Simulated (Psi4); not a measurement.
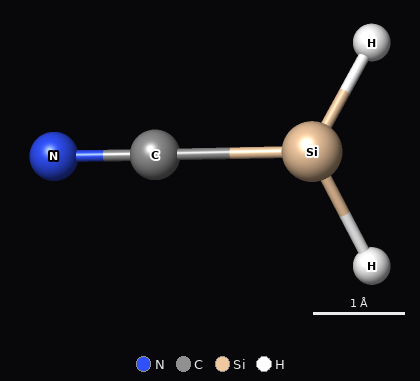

The structure as given in the input (ball-and-stick view, seen on its broad side). Bond lengths as drawn: C–N 1.15 Å, C–Si 1.83 Å and H–Si 1.48 Å.

# CH2NSi: single-point calculation

The run: single-point calculation of CH2NSi, multiplicity 2. Method and program: r2SCAN/def2-SVPD, UKS (Psi4 1.11).

The geometry comes from this level: PBE0-D4/def2-TZVP.

## Input (calc.dat)
```
memory 1600 MB

molecule molecule1 {
  0 2
  N      1.041800    -1.219200     1.572300
  C      0.565900    -0.625200     0.703900
  Si    -0.092000     0.267800    -0.751900
  H     -1.455400    -0.223000    -1.053700
  H     -0.010400     1.726000    -0.511800
  units angstrom
  symmetry c1
}

set basis def2-SVPD
set reference uks
set scf_type df
set level_shift 0.5

E, wfn = energy('r2scan', return_wfn=True)
```

Machine: 1 thread of Intel Xeon @ 2.90GHz (Ice Lake), 64 GiB of memory available, shared host.

Run as:
```bash
psi4 -n 1 calc.dat calc.out
```

## Output
```
Psi4 1.11 release

   => Loading Basis Set <=

    Name: DEF2-SVPD
    Role: ORBITAL
    Keyword: BASIS

         ---------------------------------------------------------
                                   SCF
                              UKS Reference
                        1 Threads,   1525 MiB Core
         ---------------------------------------------------------

  ==> Geometry <==

    Molecular point group: c1
    Full point group: C1

    Geometry (in Angstrom), charge = 0, multiplicity = 2:

       Center              X                  Y                   Z               Mass
    ------------   -----------------  -----------------  -----------------  -----------------
         N            0.732346406058    -0.941179016067     1.432106395261    14.003074004430
         C            0.256446406058    -0.347179016067     0.563706395261    12.000000000000
         SI          -0.401453593942     0.545820983933    -0.892093604739    27.976926534650
         H           -1.764853593942     0.055020983933    -1.193893604739     1.007825032230
         H           -0.319853593942     2.004020983933    -0.651993604739     1.007825032230

  Running in c1 symmetry.

  Rotational constants: A =      4.39420  B =      0.17590  C =      0.17162 [cm^-1]
  Rotational constants: A = 131734.68733  B =   5273.44870  C =   5145.01455 [MHz]
  Nuclear repulsion =   75.458273849952803

  Charge       = 0
  Multiplicity = 2
  Electrons    = 29
  Nalpha       = 15
  Nbeta        = 14

  ==> Algorithm <==

  SCF Algorithm Type is DF.
  DIIS enabled.
  MOM disabled.
  Fractional occupation disabled.
  Guess Type is SAD.
  Energy threshold   = 1.00e-06
  Density threshold  = 1.00e-06
  Integral threshold = 1.00e-12

  ==> Primary Basis <==

  Basis Set: DEF2-SVPD
    Blend: DEF2-SVPD
    Number of shells: 34
    Number of basis functions: 80
    Number of Cartesian functions: 86
    Spherical Harmonics?: true
    Max angular momentum: 2

  ==> DFT Potential <==

   => LibXC <=

    Version 7.1.2

   => Composite Functional: R2SCAN <=

    r2SCAN Meta-GGA XC Functional  (0.1021/acs.jpclett.0c02405)

    Deriv               =              1
    GGA                 =           TRUE
    Meta                =           TRUE

    Exchange Hybrid     =          FALSE
    MP2 Hybrid          =          FALSE

   => Exchange Functionals <=

    1.0000   XC_MGGA_X_R2SCAN

   => Correlation Functionals <=

    1.0000   XC_MGGA_C_R2SCAN

   => LibXC Density Thresholds  <==

    XC_MGGA_C_R2SCAN:  1.00E-15
    XC_MGGA_X_R2SCAN:  1.00E-11

   => Molecular Quadrature <=

    Radial Scheme          =       TREUTLER
    Pruning Scheme         =           NONE
    Nuclear Scheme         =       TREUTLER

    Blocking Scheme        =         OCTREE
    BS radius alpha        =              1
    Pruning alpha          =              1
    Radial Points          =             75
    Spherical Points       =            302
    Total Points           =         109629
    Total Blocks           =            876
    Max Points             =            256
    Max Functions          =             79
    Weights Tolerance      =       1.00E-15

   => Loading Basis Set <=

    Name: (DEF2-SVPD AUX)
    Role: JKFIT
    Keyword: DF_BASIS_SCF

  ==> Integral Setup <==

  DFHelper Memory: AOs need 0.017 GiB; user supplied 0.556 GiB.
  SCF_SUBTYPE=INCORE selected. In-core MEM_DF algorithm will be used.
  Using in-core AOs.

  ==> MemDFJK: Density-Fitted J/K Matrices <==

    J tasked:                   Yes
    K tasked:                    No
    wK tasked:                   No
    Memory [MiB]:               569
    Algorithm:                 Core
    Schwarz Cutoff:           1E-12
    Mask sparsity (%):       0.4062
    Fitting Condition:        1E-10

   => Auxiliary Basis Set <=

  Basis Set: (DEF2-SVPD AUX)
    Blend: DEF2-UNIVERSAL-JKFIT
    Number of shells: 100
    Number of basis functions: 316
    Number of Cartesian functions: 377
    Spherical Harmonics?: true
    Max angular momentum: 4

  Cached 100.0% of DFT collocation blocks in 0.561 [GiB].

  Minimum eigenvalue in the overlap matrix is 3.8891197219E-04.
  Reciprocal condition number of the overlap matrix is 6.0193971866E-05.
    Using symmetric orthogonalization.

  ==> Pre-Iterations <==

  SCF Guess: Superposition of Atomic Densities via on-the-fly atomic UHF (no occupation information).

   -------------------------
    Irrep   Nso     Nmo
   -------------------------
     A         80      80
   -------------------------
    Total      80      80
   -------------------------

  ==> Iterations <==

                           Total Energy        Delta E     RMS |[F,P]|

   @DF-UKS iter SAD:  -382.69902604721165   -3.82699e+02   0.00000e+00
   @DF-UKS iter   1:  -383.04871181774246   -3.49686e-01   7.00698e-03 ADIIS/DIIS
   @DF-UKS iter   2:  -381.52095010918055    1.52776e+00   1.85042e-02 ADIIS/DIIS/SHIFT
   @DF-UKS iter   3:  -382.38272213722007   -8.61772e-01   1.21234e-02 ADIIS/DIIS/SHIFT
   @DF-UKS iter   4:  -382.78011716896299   -3.97395e-01   8.03921e-03 ADIIS/DIIS
   @DF-UKS iter   5:  -383.16794215787110   -3.87825e-01   4.39897e-03 ADIIS/DIIS
   @DF-UKS iter   6:  -383.23107106583120   -6.31289e-02   1.48642e-03 ADIIS/DIIS
   @DF-UKS iter   7:  -383.24273327889864   -1.16622e-02   5.86519e-04 ADIIS/DIIS
   @DF-UKS iter   8:  -383.24398059129351   -1.24731e-03   1.38903e-04 ADIIS/DIIS
   @DF-UKS iter   9:  -383.24407739136649   -9.68001e-05   6.41836e-05 DIIS
   @DF-UKS iter  10:  -383.24409452254304   -1.71312e-05   1.67448e-05 DIIS
   @DF-UKS iter  11:  -383.24409598581155   -1.46327e-06   4.41213e-06 DIIS
   @DF-UKS iter  12:  -383.24409617672359   -1.90912e-07   1.68148e-06 DIIS
   @DF-UKS iter  13:  -383.24409622234776   -4.56242e-08   7.95272e-07 DIIS
  Energy and wave function converged.

  ==> Post-Iterations <==

   Electrons on quadrature grid:
      Nalpha   =   14.9999973177 ; deviation = -2.682e-06
      Nbeta    =   13.9999992057 ; deviation = -7.943e-07
      Ntotal   =   28.9999965234 ; deviation = -3.477e-06

   @Spin Contamination Metric:   7.209006552E-03
   @S^2 Expected:                7.500000000E-01
   @S^2 Observed:                7.572090066E-01
   @S   Expected:                5.000000000E-01
   @S   Observed:                5.000000000E-01

    Orbital Energies [Eh]
    ---------------------

    Alpha Occupied:

       1A    -65.878014     2A    -14.194187     3A    -10.086073
       4A     -5.265483     5A     -3.613894     6A     -3.610288
       7A     -3.608219     8A     -0.876360     9A     -0.585140
      10A     -0.433242    11A     -0.379900    12A     -0.351026
      13A     -0.337521    14A     -0.329965    15A     -0.238423

    Alpha Virtual:

      16A     -0.056549    17A     -0.041611    18A     -0.002616
      19A      0.014057    20A      0.038894    21A      0.045025
      22A      0.103424    23A      0.144647    24A      0.148020
      25A      0.161424    26A      0.176053    27A      0.218073
      28A      0.227901    29A      0.237787    30A      0.269872
      31A      0.278388    32A      0.283642    33A      0.294804
      34A      0.302165    35A      0.312643    36A      0.319071
      37A      0.382314    38A      0.401258    39A      0.414413
      40A      0.448159    41A      0.465295    42A      0.481987
      43A      0.505986    44A      0.526737    45A      0.563219
      46A      0.585068    47A      0.632433    48A      0.646740
      49A      0.681312    50A      0.690597    51A      0.716053
      52A      0.767305    53A      0.773331    54A      0.826102
      55A      0.862192    56A      0.921826    57A      0.997532
      58A      1.001112    59A      1.050790    60A      1.132354
      61A      1.202425    62A      1.241495    63A      1.268511
      64A      1.529009    65A      1.635917    66A      1.701490
      67A      1.718535    68A      1.767555    69A      1.794942
      70A      1.805697    71A      1.856644    72A      1.861402
      73A      2.070389    74A      2.271475    75A      2.451540
      76A      2.452632    77A      2.761732    78A      2.921672
      79A      2.929680    80A      3.519018

    Beta Occupied:

       1A    -65.874415     2A    -14.190724     3A    -10.087231
       4A     -5.262410     5A     -3.607419     6A     -3.605161
       7A     -3.605086     8A     -0.871175     9A     -0.567907
      10A     -0.424973    11A     -0.374676    12A     -0.340219
      13A     -0.332583    14A     -0.327539

    Beta Virtual:

      15A     -0.148307    16A     -0.050916    17A     -0.015250
      18A      0.015436    19A      0.027203    20A      0.061486
      21A      0.074401    22A      0.109682    23A      0.153159
      24A      0.164847    25A      0.167985    26A      0.195563
      27A      0.230538    28A      0.245444    29A      0.245939
      30A      0.276834    31A      0.287837    32A      0.292283
      33A      0.306659    34A      0.309750    35A      0.328332
      36A      0.331375    37A      0.391581    38A      0.409811
      39A      0.426469    40A      0.461378    41A      0.481777
      42A      0.492068    43A      0.521638    44A      0.543137
      45A      0.575451    46A      0.596102    47A      0.645706
      48A      0.651437    49A      0.695539    50A      0.704939
      51A      0.729933    52A      0.783643    53A      0.789515
      54A      0.847822    55A      0.871131    56A      0.930012
      57A      1.006298    58A      1.008391    59A      1.059858
      60A      1.136068    61A      1.209860    62A      1.259581
      63A      1.275078    64A      1.537345    65A      1.631661
      66A      1.696252    67A      1.716029    68A      1.765017
      69A      1.792973    70A      1.808456    71A      1.855995
      72A      1.857499    73A      2.068883    74A      2.268131
      75A      2.465217    76A      2.466367    77A      2.765168
      78A      2.930481    79A      2.931140    80A      3.523334

    Final Occupation by Irrep:
              A
    DOCC [    14 ]
    SOCC [     1 ]
    NA   [    15 ]
    NB   [    14 ]

  @DF-UKS Final Energy:  -383.24409622234776

   => Energetics <=

    Nuclear Repulsion Energy =             75.4582738499528034
    One-Electron Energy =                -676.4448150169254177
    Two-Electron Energy =                 251.5180254129961668
    DFT Exchange-Correlation Energy =     -33.7755804683713095
    Empirical Dispersion Energy =           0.0000000000000000
    VV10 Nonlocal Energy =                  0.0000000000000000
    Total Energy =                       -383.2440962223477641

  UHF NO Occupations:
  HONO-2 :   13  A 1.9992459
  HONO-1 :   14  A 1.9978504
  HONO-0 :   15  A 1.0000000
  LUNO+0 :   16  A 0.0021496
  LUNO+1 :   17  A 0.0007541
  LUNO+2 :   18  A 0.0003406
  LUNO+3 :   19  A 0.0002534

Computation Completed

Properties will be evaluated at   0.000000,   0.000000,   0.000000 [a0]

Properties computed using the SCF density matrix

 Multipole Moments:

 ------------------------------------------------------------------------------------
     Multipole            Electronic (a.u.)      Nuclear  (a.u.)        Total (a.u.)
 ------------------------------------------------------------------------------------

 L = 1.  Multiply by 2.5417464519 to convert [e a0] to [Debye]
 Dipole X            :          1.4233920           -1.9652287           -0.5418367
 Dipole Y            :         -1.2490753            1.9449223            0.6958470
 Dipole Z            :          0.6970380           -1.7540713           -1.0570332
 Magnitude           :                                                    1.3766297

 ------------------------------------------------------------------------------------

	total time  =         15 seconds =       0.25 minutes

    Psi4 run time: 0:00:15.13
```

## Summary

- outcome: converged
- total energy: −383.244096 hartree
- basis functions: 80
- ⟨S²⟩: 0.757
- dipole moment: 3.50 D
- wall time: 17 s
- peak memory: 0.79 GiB
